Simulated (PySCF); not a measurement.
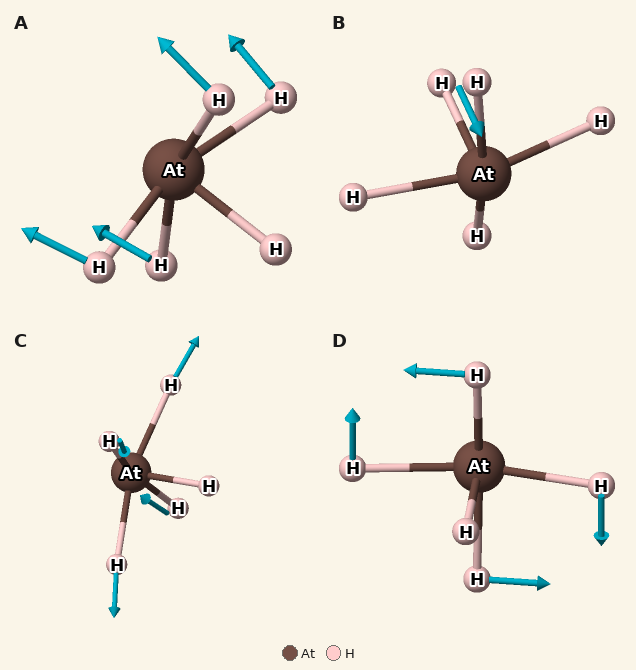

4 normal modes of one molecule or complex, as arrows. Harmonic vibrations computed with RKS-based PBE0, At def2-TZVP with ECP60, H def2-TZVP; scalar-relativistic core potentials; density fitting (PySCF 2.14.0) at a stationary point of the same level.

> Match the panels to the wavenumbers 524 cm⁻¹, 813 cm⁻¹, 1562 cm⁻¹, 1982 cm⁻¹.

A: 813 cm⁻¹, H–At–H bending
B: 1982 cm⁻¹, At–H stretching
C: 1562 cm⁻¹, out-of-phase stretching of 4 At–H bonds
D: 524 cm⁻¹, H–At–H bending

Timing: the PySCF run behind this (6 atoms in its input) took 45 s (wall time) on 4 threads (processor not recorded).
